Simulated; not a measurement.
# Dielectric response of GaP (110) films, part 4 of 5

How well do thin zincblende GaP (110) films screen a perpendicular field?

Plane-wave DFT, PBEsol, built-in PAW.

So far, gap on the k-mesh (eV): step 2 (relaxation, 10 atoms, units 5) 0.874; step 11 (single point on the relaxed film, 16 atoms, units 8) 1.01; step 12 (single point, 16 atoms, units 8, field 0.1 V/Å) 0.960; step 13 (single point, 16 atoms, units 8, field -0.1 V/Å) 0.960; step 15 (relaxing the film, 24 atoms, units 12) 0.999.

## (17) Single point on the relaxed film, 24 atoms, units 12

The next thickness, treated alike, so that differences show the interior and the faces cancel.

File input.yaml:

```yaml
crystal:
  lattice:
    - [3.85373196, 0.0, 0.0]
    - [0.0, 5.45, 0.0]
    - [0.0, 0.0, 39.1955257661]
  atoms:
    - { symbol: Ga, position: [0.5, 0.5624878015, 0.2414903455] }
    - { symbol: P, position: [0.0, 0.7692020534, 0.225291097] }
    - { symbol: Ga, position: [0.0, -0.0112840165, 0.2775033933] }
    - { symbol: P, position: [0.5, 0.2383923286, 0.2799097219] }
    - { symbol: Ga, position: [0.5, 0.4930254555, 0.3290995572] }
    - { symbol: P, position: [0.0, 0.7442216876, 0.3279108246] }
    - { symbol: Ga, position: [0.0, -0.0081678544, 0.3771715115] }
    - { symbol: P, position: [0.5, 0.2415060254, 0.3777884592] }
    - { symbol: Ga, position: [0.5, 0.4930766038, 0.4266585783] }
    - { symbol: P, position: [0.0, 0.7425131863, 0.4263754054] }
    - { symbol: Ga, position: [0.0, -0.0072408282, 0.4754006582] }
    - { symbol: P, position: [0.5, 0.2422667971, 0.4755903666] }
    - { symbol: Ga, position: [0.5, 0.4927591929, 0.5245993491] }
    - { symbol: P, position: [0.0, 0.7422668173, 0.524409618] }
    - { symbol: Ga, position: [0.0, -0.0069233345, 0.5733414289] }
    - { symbol: P, position: [0.5, 0.2425132474, 0.5736245817] }
    - { symbol: Ga, position: [0.5, 0.49183225, 0.622828498] }
    - { symbol: P, position: [0.0, 0.7415061248, 0.6222115295] }
    - { symbol: Ga, position: [0.0, -0.0069743872, 0.6709004484] }
    - { symbol: P, position: [0.5, 0.2442218343, 0.6720891708] }
    - { symbol: Ga, position: [0.5, 0.4887161878, 0.7224966205] }
    - { symbol: P, position: [0.0, 0.7383925122, 0.7200902694] }
    - { symbol: Ga, position: [0.0, 0.0624880332, 0.7585096582] }
    - { symbol: P, position: [0.5, 0.2692022817, 0.7747089088] }
kpoints:
  mp_grid: { grid: [8, 6, 1] }
hamiltonian:
  xc: pbesol
scf:
  occupations: { method: fixed }
  convergence: { dr2_threshold: 1.0e-09 }
efield:
  axis: 3
  dipole_correction: true
  ramp_position: 0.97
  ramp_width: 0.06
output:
  eigenvalues: true
  dos: { projected: true, e_range: [-7, 7] }
  write_potential: true
  write_density: true
  volumetric_format: npy
checkpoint:
  write: end12.run
  compress: false
  write_wavefunctions: false
```

On the command line:

```bash
$ dft run input.yaml --threads 4 --pin off --max-ram 12288MiB --backend cpu --events-out ev --progress --plain --runs-dir out
```

Numbers of over 12 decimals in the logs are rounded to 6 here.

The program printed:

```text
[...]
Crystal: 24 atoms, lattice volume = 823.217 Å³
Basis set: ecut = 420 eV, 16085 PW (Γ)
Bands: 132, of which v1, the nominal top of the filled ones, is band 108 counted from 1 (107 counted from 0)
Symmetry: 2 space group operations
k-points: 20 of 48 (time reversal used)
[...]
k-point 0: bands = [... 104 lower, 1.7699, 1.8422, 1.8829, 1.9349, 3.5174, 3.6130, 3.7442, 3.7929, ... 20 higher]
  k-point 1: bands = [... 104 lower, 1.6072, 1.6176, 1.6380, 1.7209, 3.5051, 3.6649, 3.8911, 4.0664, ... 20 higher]
  k-point 2: bands = [... 104 lower, 1.0891, 1.0952, 1.3260, 1.3428, 3.5355, 3.6485, 3.8315, 3.8626, ... 20 higher]
  k-point 19: bands = [... 104 lower, 0.7917, 0.7917, 1.1928, 1.1928, 3.4736, 3.4736, 4.1425, 4.1425, ... 20 higher]
[key lines of the parts left out:]
SCF converged after 13 iterations
Free energy (F): -53806.353190 eV
Fermi energy:    1.934893 eV
Dipole field:    D = 0.000001 V/Å  (p = 0.000003 e·Å, saw-weighted, corrected)
Work function:   Φ+ = 5.3133 eV   Φ− = 5.3133 eV
```

Run time: 2.3 min. Hardware: 4 threads of Arm Neoverse V1, shared host; peak memory 3.5 GiB; 9.2 min of CPU time.

Running mean over 1.927 Å of the planar mean; the ramp of the sawtooth is left out. Electron's electrostatic potential energy less the highest filled level against z:

```csv
z (Å),electron's electrostatic potential energy less the highest filled level (eV)
5.0,5.31
7.5,3.85
10.0,-3.89
12.5,-3.50
15.0,-3.59
17.5,-3.60
20.0,-3.61
22.5,-3.59
25.0,-3.58
27.5,-3.59
30.0,-2.97
32.5,5.16
35.0,5.31
```

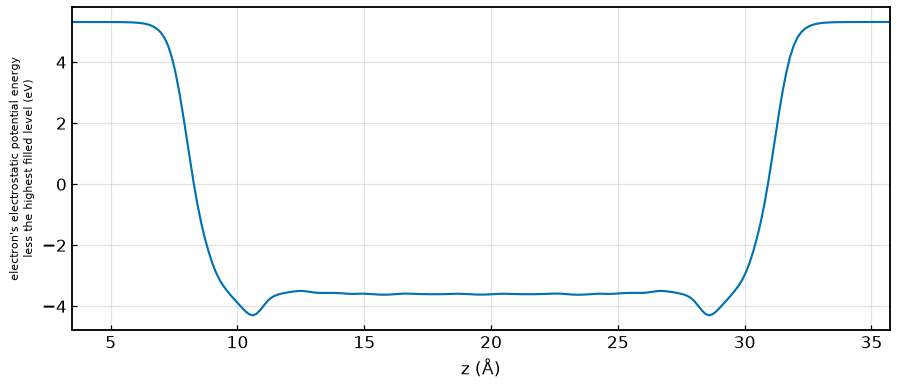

Electron's electrostatic potential energy less the highest filled level, plotted against z.

The gap is 1.00 eV, with the valence edge 5.31 eV and the conduction edge 4.31 eV under the upper vacuum level.

## (18) Atoms held, 24 atoms, units 12, field 0.1 V/Å

input.yaml: that of step 17 with these lines changed.

```diff
@@ -36,3 +36,3 @@
   occupations: { method: fixed }
-  convergence: { dr2_threshold: 1.0e-09 }
+  convergence: { dr2_threshold: 1.0e-10 }
 efield:
@@ -42,5 +42,4 @@
   ramp_width: 0.06
+  amplitude: 0.1
 output:
-  eigenvalues: true
-  dos: { projected: true, e_range: [-7, 7] }
   write_potential: true
@@ -48,5 +47 @@
   volumetric_format: npy
-checkpoint:
-  write: end12.run
-  compress: false
-  write_wavefunctions: false
```

The program printed:

```text
[...]
Crystal: 24 atoms, lattice volume = 823.217 Å³
Basis set: ecut = 420 eV, 16085 PW (Γ)
Bands: 132, of which v1, the nominal top of the filled ones, is band 108 counted from 1 (107 counted from 0)
Symmetry: 2 space group operations
k-points: 20 of 48 (time reversal used)
[...]
k-point 0: bands = [... 104 lower, 1.7608, 1.8585, 1.8691, 1.9650, 3.4913, 3.6249, 3.7177, 3.8044, ... 20 higher]
  k-point 1: bands = [... 104 lower, 1.5823, 1.6275, 1.6734, 1.7395, 3.4855, 3.6733, 3.8938, 4.0278, ... 20 higher]
  k-point 2: bands = [... 104 lower, 1.0969, 1.1734, 1.2588, 1.4112, 3.4985, 3.6810, 3.8199, 3.8595, ... 20 higher]
  k-point 19: bands = [... 104 lower, 0.7553, 0.8414, 1.1113, 1.2753, 3.4067, 3.5352, 4.1336, 4.1500, ... 20 higher]
[key lines of the parts left out:]
SCF converged after 16 iterations
Free energy (F): -53806.365732 eV
Fermi energy:    1.965009 eV
Dipole field:    D = 0.055138 V/Å  (p = 0.250845 e·Å, saw-weighted, corrected)
```

Wall time 2.4 min (4 threads); peak memory 3.5 GiB; 9.6 min of CPU time.

The dipole is 0.251 e·Å, and the gap on the mesh 0.885 eV.

## (19) Single point, 24 atoms, units 12, field -0.1 V/Å

input.yaml: that of step 18 with these lines changed.

```diff
@@ -42,3 +42,3 @@
   ramp_width: 0.06
-  amplitude: 0.1
+  amplitude: -0.1
 output:
```

The program printed:

```text
[...]
Crystal: 24 atoms, lattice volume = 823.217 Å³
Basis set: ecut = 420 eV, 16085 PW (Γ)
Bands: 132, of which v1, the nominal top of the filled ones, is band 108 counted from 1 (107 counted from 0)
Symmetry: 2 space group operations
k-points: 20 of 48 (time reversal used)
[...]
k-point 0: bands = [... 104 lower, 1.7608, 1.8585, 1.8691, 1.9650, 3.4913, 3.6249, 3.7177, 3.8044, ... 20 higher]
  k-point 1: bands = [... 104 lower, 1.5823, 1.6275, 1.6734, 1.7395, 3.4855, 3.6733, 3.8938, 4.0278, ... 20 higher]
  k-point 2: bands = [... 104 lower, 1.0970, 1.1734, 1.2588, 1.4113, 3.4985, 3.6810, 3.8199, 3.8595, ... 20 higher]
  k-point 19: bands = [... 104 lower, 0.7553, 0.8414, 1.1113, 1.2753, 3.4067, 3.5352, 4.1336, 4.1500, ... 20 higher]
[key lines of the parts left out:]
SCF converged after 16 iterations
Free energy (F): -53806.365731 eV
Fermi energy:    1.965013 eV
Dipole field:    D = -0.055137 V/Å  (p = -0.250838 e·Å, saw-weighted, corrected)
```

The job ended after 2.4 min (4 threads; peak memory 3.5 GiB).

The dipole is -0.251 e·Å, and the gap on the mesh 0.885 eV.

## (20) Response with the atoms held, 24 atoms, units 12

This step: plane-wave DFT, PBEsol, built-in PAW; response to a field along the normal, atoms held.

Local field over the applied field, running mean. From the potentials at -0.1 and 0.1 V/Å; running mean over 1.927 Å, taken twice. Table of local field over applied field by z:

```csv
z (Å),local field over applied field
4,0.999
6,0.950
8,0.471
10,0.0827
12,0.0893
14,0.0897
16,0.0931
18,0.0932
20,0.0934
22,0.0930
24,0.0926
26,0.0879
28,0.0852
30,0.155
32,0.729
34,0.989
```

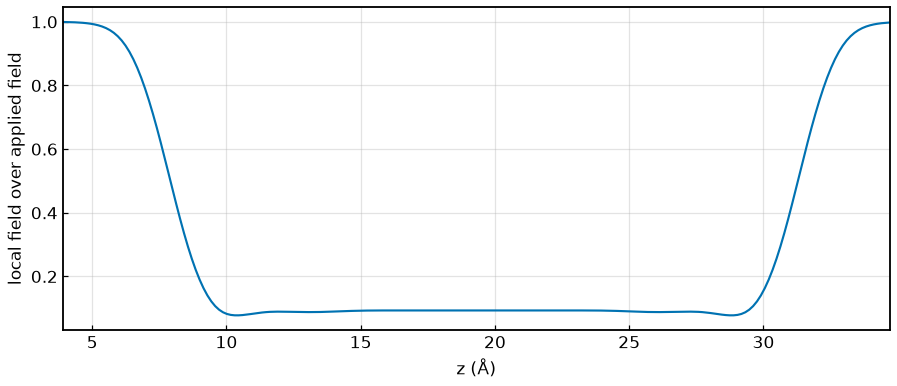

Local field over applied field against z.

The induced dipole is that of a conductor 21.61 Å thick.

## (21) Relaxing in the field, 24 atoms, units 12, field 0.05 V/Å

This step: plane-wave DFT, PBEsol, built-in PAW.

The same pair of relaxations in the field for this thickness.

input.yaml: that of step 19 with these lines changed.

```diff
@@ -42,3 +42,6 @@
   ramp_width: 0.06
-  amplitude: -0.1
+  amplitude: 0.05
+relax:
+  f_tol: 0.0006
+  max_steps: 70
 output:
```

The program printed:

```text
[...]
Crystal: 24 atoms, lattice volume = 823.217 Å³
Basis set: ecut = 420 eV, 16085 PW (Γ), exchange–correlation on 54×80×540 points (8 copies of the dense FFT grid, shifted against one another)
Bands: 132, of which v1, the nominal top of the filled ones, is band 108 counted from 1 (107 counted from 0)
Symmetry: 2 space group operations
k-points: 20 of 48 (time reversal used)
[...]
- { symbol: P, position: [0.5, 0.242519, 0.573613] }
    - { symbol: Ga, position: [0.5, 0.491846, 0.622838] }
    - { symbol: P, position: [0, 0.741522, 0.622205] }
    - { symbol: Ga, position: [0, -0.00693381, 0.670914] }
    - { symbol: P, position: [0.5, 0.244264, 0.672079] }
    - { symbol: Ga, position: [0.5, 0.488774, 0.722509] }
    - { symbol: P, position: [0, 0.738469, 0.720087] }
    - { symbol: Ga, position: [0, 0.062625, 0.758524] }
    - { symbol: P, position: [0.5, 0.269365, 0.774703] }
[key lines of the parts left out:]
SCF converged after 8 iterations
Free energy (F): -53806.356352 eV
Fermi energy:    1.941656 eV
Dipole field:    D = 0.027989 V/Å  (p = 0.127332 e·Å, saw-weighted, corrected)
```

It took 4.3 min on 4 threads; peak memory 2.8 GiB; 17 min of CPU time.

Hardly anything moved in the relaxation; the energy changed by under 0.2 meV an atom.

The relaxation took 3 steps and lowered the energy by 4.8e-5 eV; the largest force on the free atoms ends at 3.0e-4 eV/Å.

The dipole is 0.127 e·Å, and the gap on the mesh 0.957 eV.

## (22) Field on, atoms free, 24 atoms, units 12, field -0.05 V/Å

The opposite sign, again from the field-free geometry; the difference of the two cancels what relaxes without a field.

input.yaml: that of step 21 with these lines changed.

```diff
@@ -42,3 +42,3 @@
   ramp_width: 0.06
-  amplitude: 0.05
+  amplitude: -0.05
 relax:
```

The program printed:

```text
[...]
Crystal: 24 atoms, lattice volume = 823.217 Å³
Basis set: ecut = 420 eV, 16085 PW (Γ), exchange–correlation on 54×80×540 points (8 copies of the dense FFT grid, shifted against one another)
Bands: 132, of which v1, the nominal top of the filled ones, is band 108 counted from 1 (107 counted from 0)
Symmetry: 2 space group operations
k-points: 20 of 48 (time reversal used)
[...]
- { symbol: P, position: [0.5, 0.242501, 0.573638] }
    - { symbol: Ga, position: [0.5, 0.491804, 0.622823] }
    - { symbol: P, position: [0, 0.741482, 0.622222] }
    - { symbol: Ga, position: [0, -0.00700179, 0.670891] }
    - { symbol: P, position: [0.5, 0.244185, 0.672106] }
    - { symbol: Ga, position: [0.5, 0.488685, 0.722492] }
    - { symbol: P, position: [0, 0.738326, 0.720100] }
    - { symbol: Ga, position: [0, 0.062337, 0.758501] }
    - { symbol: P, position: [0.5, 0.269042, 0.774719] }
[key lines of the parts left out:]
SCF converged after 8 iterations
Free energy (F): -53806.356352 eV
Fermi energy:    1.941656 eV
Dipole field:    D = -0.027989 V/Å  (p = -0.127333 e·Å, saw-weighted, corrected)
```

The job ended after 4.4 min (4 threads; peak memory 2.8 GiB; 17 min of CPU time).

Hardly anything moved in the relaxation; the energy changed by under 0.2 meV an atom.

The relaxation took 3 steps and lowered the energy by 4.8e-5 eV; the largest force on the free atoms ends at 3.0e-4 eV/Å.

The dipole is -0.127 e·Å, and the gap on the mesh 0.957 eV.

## (23) Response with the atoms relaxed, 24 atoms, units 12

This step: plane-wave DFT, PBEsol, built-in PAW; response to a field along the normal, atoms relaxed.

This step gave:

- equivalent conductor thickness p/(ε₀AE): 21.94 Å
- inner field over outer field: 0.07915
- local ε in the middle: 12.63

Local field over the applied field, running mean. From the potentials at -0.05 and 0.05 V/Å; running mean over 1.927 Å, taken twice. Local field over applied field against z:

```csv
z (Å),local field over applied field
4,0.999
6,0.948
8,0.479
10,0.0482
12,0.0838
14,0.0739
16,0.0799
18,0.0773
20,0.0795
22,0.0779
24,0.0775
26,0.0804
28,0.0664
30,0.141
32,0.727
34,0.989
```

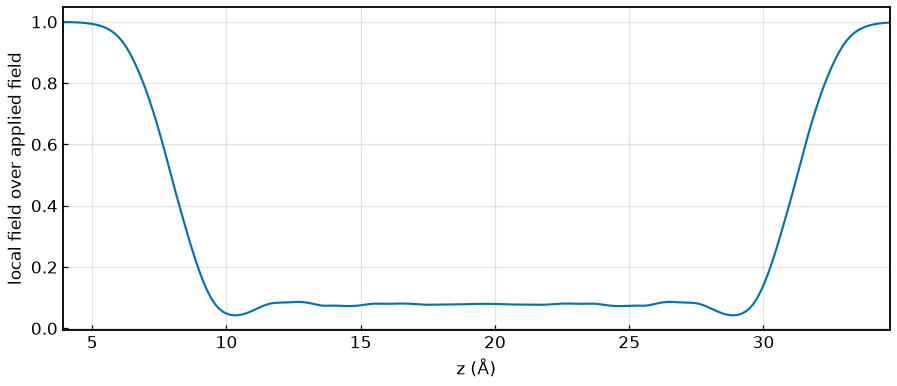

Local field over applied field against z.

The induced dipole is that of a conductor 21.94 Å thick.

## (24) Electronic ε from the series

This step: plane-wave DFT, PBEsol, built-in PAW; permittivity from the thickness series, atoms held.

Each added layer adds t(1 − 1/ε) to the dipole term, so the slope against thickness gives ε without a choice of where the film ends.

Numbers from this step:

```
slope                : 0.9067
intercept of the fit : 2.087 Å
ε of the interior    : 10.72
```

The equivalent conductor thickness by distance between the outer atoms:

```csv
distance between the outer atoms (Å),equivalent conductor thickness (Å)
8.08,9.41
13.85,14.7
21.54,21.6
```

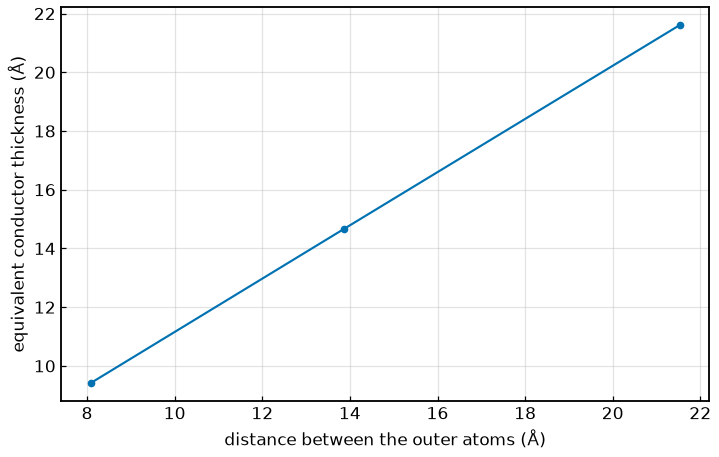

Equivalent conductor thickness against distance between the outer atoms.

By hand, from the thinnest and the thickest film: slope = (21.611 − 9.413) / (21.535 − 8.082) = 0.907, so ε = 1/(1 − 0.907) = 10.7.

## (25) Static ε from the series

This step: plane-wave DFT, PBEsol, built-in PAW; permittivity from the thickness series, atoms relaxed.

The same fit for the relaxed films. The nearer its slope lies to 1, the more ε hangs on small errors.

Numbers from this step:

```
slope                : 0.9209
intercept of the fit : 2.109 Å
ε of the interior    : 12.64
```

Equivalent conductor thickness against distance between the outer atoms:

```csv
distance between the outer atoms (Å),equivalent conductor thickness (Å)
8.08,9.55
21.54,21.9
```

By hand, from the thinnest and the thickest film: slope = (21.941 − 9.553) / (21.535 − 8.083) = 0.921, so ε = 1/(1 − 0.921) = 12.6. One nm of such a film has the capacitance of 3.9/12.6 = 0.31 nm of SiO₂ (its equivalent oxide thickness).

(Part 4 of 5 ends here.)

[Logs are printed without paths, hosts, clocks, repeated set-up lines and the standing remarks that a program may print on its own settings, such as how far it seeks lower states.]

[Hosts, paths, dates, database ids (printed as entryN), source tags and the programs' standing remarks are cut or masked in the printed files.]

[Maps of the electrostatic potential energy from the program leave out the sawtooth potential of an applied field or a dipole correction, so their vacuum need not be flat; planar profiles and work functions include it.]
